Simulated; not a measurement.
**Single-point calculation of Ru**

The run: single-point calculation of Ru (Im-3m, 1 atom in the cell). Method and program: DFT, PBE, PAW with the program's default frozen-core files, scalar-relativistic, no spin polarisation.

Its volume is 0.50 times that of the source entry. It belongs to a series of runs on one base structure; here: volume scaled by 0.499, to set the pressure. Figures and captions count atoms from 1; the log counts them from 0 in places.

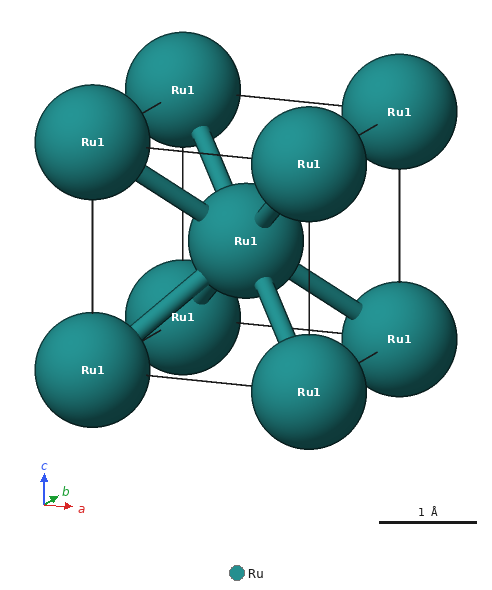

**Figure 1.** The input geometry (ball-and-stick view of the cell 2 times as large as that of the calculation, set on its symmetry axes, seen slightly off an axis; atoms are numbered from 1 in the order of the input).

### Input file
```yaml
crystal:
  lattice:
    - [-1.210925303, 1.210925303, 1.210925303]
    - [1.210925303, -1.210925303, 1.210925303]
    - [1.210925303, 1.210925303, -1.210925303]
  atoms:
    - { symbol: Ru, position: [0.0, 0.0, 0.0] }
kpoints:
  mp_grid: { grid: [22, 22, 22] }
scf:
  occupations: { method: fermi_dirac, width: 0.05 }
hamiltonian:
  xc: pbe
  pseudopotentials: { kind: paw }
output:
  forces: true
  stress: true
  eigenvalues: true
  write_density: true
  write_potential: true
  elf: true
  volumetric_format: npy
```

Launched with:
```bash
dft run input.yaml --threads 1 --pin off --max-ram 3584MiB --backend cpu --events-out ev --progress --plain --runs-dir out
```

### Log
```
Engine: dft, aarch64-unknown-linux-gnu
Pseudopotentials: kind: paw
Pseudopotential: Ru, paw, valence charge 16, recommended cutoff 420 eV (normal), Ru.paw
Functional definition: PBE
  parameter kappa = 0.804
  parameter beta = 0.06672455060314922
  exchange = pbe_x(kappa = kappa, mu = beta*pi^2/3)
  correlation = pbe_c(beta = beta)
Crystal: 1 atoms, lattice volume = 7.103 Å³
Basis set: ecut = 420 eV, 141 PW (Γ), exchange–correlation on 30×30×30 points (8 copies of the dense FFT grid, shifted against one another)
Bands: 12, of which v1, the nominal top of the filled ones, is band 8 counted from 1 (7 counted from 0)
Symmetry: 48 space group operations
Space group: Im-3m (ITA 229), of the structure as read, at distance tolerance 1.9e-5 Å
k-points: 328 of 10648
Non-local potential: Ru, projectors of the file, l = 0: 3, l = 1: 2, l = 2: 2, l = 3: 1
PAW form: soft (Blöchl's): semilocal exchange-correlation on the pseudo side does not see the compensation charge
PAW one-centre angular grid: Ru, 590 points (default); XC on 64 Gauss nodes
Initial density: superposition of atomic densities (neutral atoms: chi_scale 0, normalization atom), corrected by the library's trained network
Initial wavefunctions: pseudopotential atomic-orbital guess
Functional: x = pbe(κ = 0.804, μ = 0.2195149727645171), c = pbe(β = 0.06672455060314922)
SCF iter   1: F=—  HF=-5873.787314 eV  |F-HF|=—  |Δ(HF+E_count)|=         —  Δρ=1.48e0  dr2=3.21e1  ethr=1.77e-3  ⟨swp⟩=5.5  Hψ=23358  notcnv=0
preconditioner: auto → LDOS  [metal: Δε(μ)=0.009 eV  Ē_g=36.927 eV  σ=0.050 eV  W_gap=0.04  n_scr=0 (ndim 8)  ℏωp=52.1 eV  f_vac=0.055  D(μ)=0.73/eV (n_scr^D=12)  β→1.0]
SCF iter   2: F=—  HF=-5867.340327 eV  |F-HF|=—  |Δ(HF+E_count)|=    6.45e0  Δρ=1.66e-1  dr2=9.85e-1  ethr=1.77e-3  ⟨swp⟩=3.5  Hψ=12478  notcnv=0  defer=18
preconditioner: auto → none  [metal: Δε(μ)=0.012 eV  Ē_g=36.087 eV  σ=0.050 eV  W_gap=0.06  n_scr=0 (ndim 8)  ℏωp=52.1 eV  f_vac=0.000  D(μ)=0.89/eV (n_scr^D=12)  β→0.5]
SCF iter   3: F=—  HF=-5866.935136 eV  |F-HF|=—  |Δ(HF+E_count)|=   4.05e-1  Δρ=3.18e-2  dr2=4.31e-2  ethr=1.77e-3  ⟨swp⟩=2.9  Hψ=9867  notcnv=0  defer=20
SCF iter   4: F=—  HF=-5866.917016 eV  |F-HF|=—  |Δ(HF+E_count)|=   1.81e-2  Δρ=5.89e-3  dr2=8.28e-4  ethr=2.69e-4  ⟨swp⟩=2.7  Hψ=7863  notcnv=0  defer=20
SCF iter   5: F=—  HF=-5866.917015 eV  |F-HF|=—  |Δ(HF+E_count)|=   1.17e-6  Δρ=2.55e-4  dr2=1.06e-6  ethr=5.17e-6  ⟨swp⟩=2.6  Hψ=6259  notcnv=0  defer=20
SCF iter   6: F=—  HF=-5866.917012 eV  |F-HF|=—  |Δ(HF+E_count)|=   2.69e-6  Δρ=2.07e-5  dr2=5.71e-9  ethr=6.25e-10  ⟨swp⟩=10.6  Hψ=31570  notcnv=0
SCF iter   7: F=-5866.917012 eV  HF=-5866.917012 eV  |F-HF|=0.00e0  |Δ(HF+E_count)|=  8.51e-10  Δρ=1.53e-6  dr2=3.23e-11  ethr=3.57e-11  ⟨swp⟩=4.9  Hψ=20327  notcnv=0
SCF 1 converged in 7 iterations: F = -5866.917012 eV  dr2 = 3.23e-11
  greatest PAW one-centre occupation: 1.014 electrons in one spin orbital (limit 2), on the Ru atom at site 0 (counted from 0), in its partial waves of l = 1
SCF converged after 7 iterations
Free energy (F): -5866.917012 eV
Harris-Foulkes:  -5866.917012 eV  (|F-HF|=0.00e0)
Internal energy: -5866.910548 eV  (E = F + TS)
E sigma→0 (E₀):  -5866.913780 eV
Entropy (-TS):   -0.006464 eV (-6.464 meV/atom)
Fermi energy:    49.177419 eV
--- Per-component energies (eV) ---
  E_band       = 307.866658
  E_kinetic    = 568.168622
  E_local      = -577.765772  (includes V_loc(G=0)·N_el)
  E_nonlocal   = 363.172178
  E_hartree    = 222.670324
  E_xc         = -203.535595
  E_vxc        = -256.825557  (∫ρ·V_xc dr)
  E_paw        = -3469.973616  (= ΣΔE_a)
  E_vpaw       = -234.223203  (= ΣTr[D̂ρ^β])
  E_aug_tail   = -0.000233  (compensation charges beyond the density's cutoff)
  E_ewald      = -2769.646457
  E_smearing   = -0.006464  (= −TS)
  E_closure    = -0.000000  (closes the sum)
  Σ components = -5866.917012   (vs F -5866.917012, Δ=0.00e0)
--- Forces (eV/Å), atoms counted from 1 ---
  atom   1  Ru    -0.00000000     0.00000000    -0.00000000
  max |Σ_I F_I| component: 4.31e-32 eV/Å
--- Stress (GPa, compression-positive) ---
      931.124505       0.000000      -0.000000
        0.000000     931.124505      -0.000000
        0.000000       0.000000     931.124505
  P = ⅓ Tr σ = 931.1245 GPa (9311.245 kbar)
--- Band table (eV; the first three rows and the last of 328) ---
  k-point 0: bands = ["-27.8426", "6.6878", "6.6878", "6.6878", "38.9057", "42.0074", "42.0074", "42.0074", "48.2900", "48.2900", "64.1806", "64.1806"]
  k-point 1: bands = ["-27.8042", "6.5227", "6.6381", "6.6842", "39.1051", "41.8818", "42.0048", "42.2100", "48.0555", "48.2824", "64.3618", "64.4894"]
  k-point 2: bands = ["-27.6912", "6.0490", "6.4951", "6.6739", "39.5888", "41.5288", "42.0539", "42.8094", "47.5240", "48.2704", "64.8680", "65.3914"]
  k-point 327: bands = ["-24.2572", "2.0429", "2.0429", "2.0429", "33.0967", "33.0967", "54.1649", "54.1649", "54.1649", "64.5043", "64.5043", "64.5043"]
```

### File rho_z.tsv
```
# z_ang	rho[e/angstrom^3]
# format = dft-planar-average/11
# lattice	-1.210925303	1.210925303	1.210925303
# lattice	1.210925303	-1.210925303	1.210925303
# lattice	1.210925303	1.210925303	-1.210925303
# sites	1
# site	44	0.000000000	0.000000000	0.000000000
0.000000	3.470361e0
0.139826	3.370170e0
0.279651	3.080431e0
0.419477	2.639049e0
0.559302	2.121748e0
0.699128	1.631246e0
0.838954	1.258430e0
0.978779	1.059175e0
1.118605	1.059175e0
1.258430	1.258430e0
1.398256	1.631246e0
1.538082	2.121748e0
1.677907	2.639049e0
1.817733	3.080431e0
1.957559	3.370170e0
```

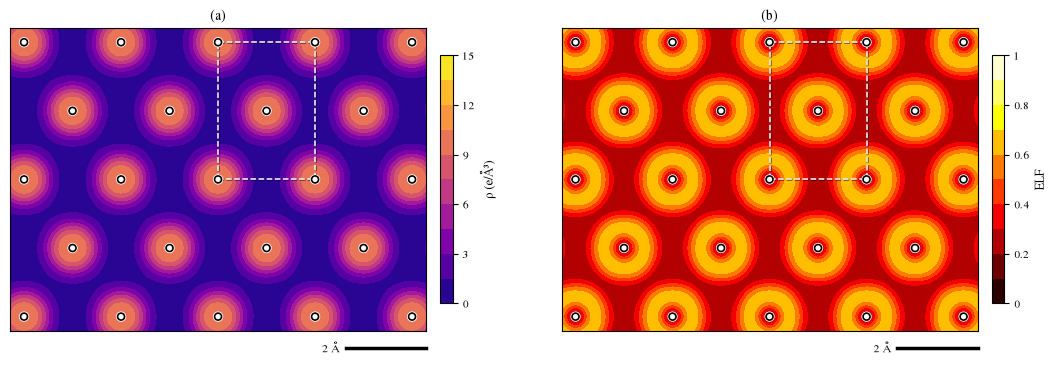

**Figure 2.** (a) valence electron density; (b) ELF on the (011̄) plane of the conventional cell. Circles mark the nuclei in the plane (Ru). Ru–Ru (2.10 Å): the density is about 1.2 e/Å³ at the midpoint; the ELF is about 0.25 at the midpoint (no localised pair between them). Away from the nuclei the density in this plane falls to 0.74 e/Å³ at its lowest. The strong features right at Ru lie inside the PAW spheres (semicore, d or f shells) and say nothing about bonding. The fields are those of the smooth PAW valence density.

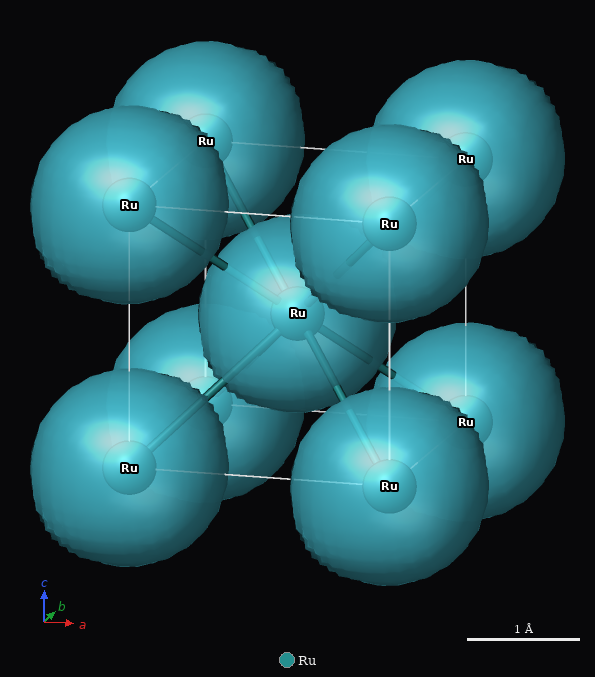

**Figure 3.** Isosurface of the valence charge density (pseudo) at 1.5 e/Å³ (cyan), seen slightly off an axis. Sticks mark near contacts. The outline is the cell set on symmetry axes. At this value the density breaks into separate islands; it holds about 75 % of the electrons treated as valence (semicore included). It is pinched off along the Ru–Ru (2.10 Å) contacts. On the grid the lowest density along these lines, outside the cores, is 1.2 e/Å³ (Ru–Ru, 2.10 Å).

### Results in brief

```tsv
quantity	value
outcome	converged
space group (tolerance 0.01 Å)	Im-3m (229)
electrons treated	16
free energy	−5866.9170 eV
Fermi energy	49.177 eV
pressure	931.12 GPa
largest force (length of the vector)	under 0.001 eV/Å
hardware	1 thread of Arm Neoverse V1, 24 GiB of memory available, shared host
wall time	3.9 s
peak memory	0.29 GiB
```

### Notes

The cell is under a pressure of 931 GPa at this level, so it is not at its equilibrium volume.
